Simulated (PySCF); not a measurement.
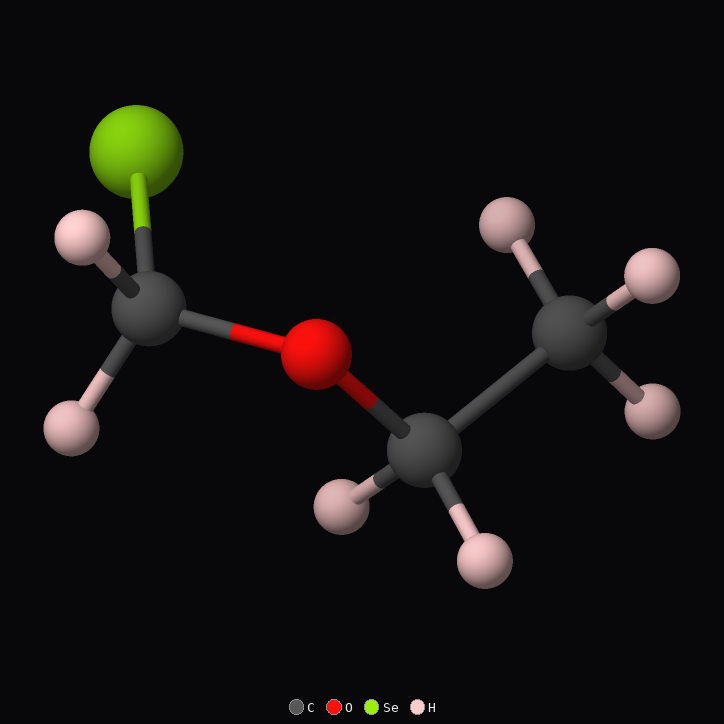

Charge −1, singlet. Computed geometry: GFN2-xTB optimisation. No frequency run is at hand to confirm it as a minimum. Method: PBE0/def2-SVPD, gas phase (PySCF 2.14.0).

Give the HOMO energy (Kohn–Sham orbital) at this level.

Answer. −0.11 eV.

What is the mean static polarisability?

Answer. 98.5 bohr³.

The geometry is semi-empirical. Around Se such bond lengths and angles can be off by a tenth of an ångström or more and by several degrees, and values that hang on the shape move with them.

Run time: the TDDFT PBE0/def2-SVPD run behind this (12 atoms in its input) needed 18 s of wall time on one thread of Arm Neoverse V2, with a peak memory of 0.79 GiB. The host was shared, so the time is rough.
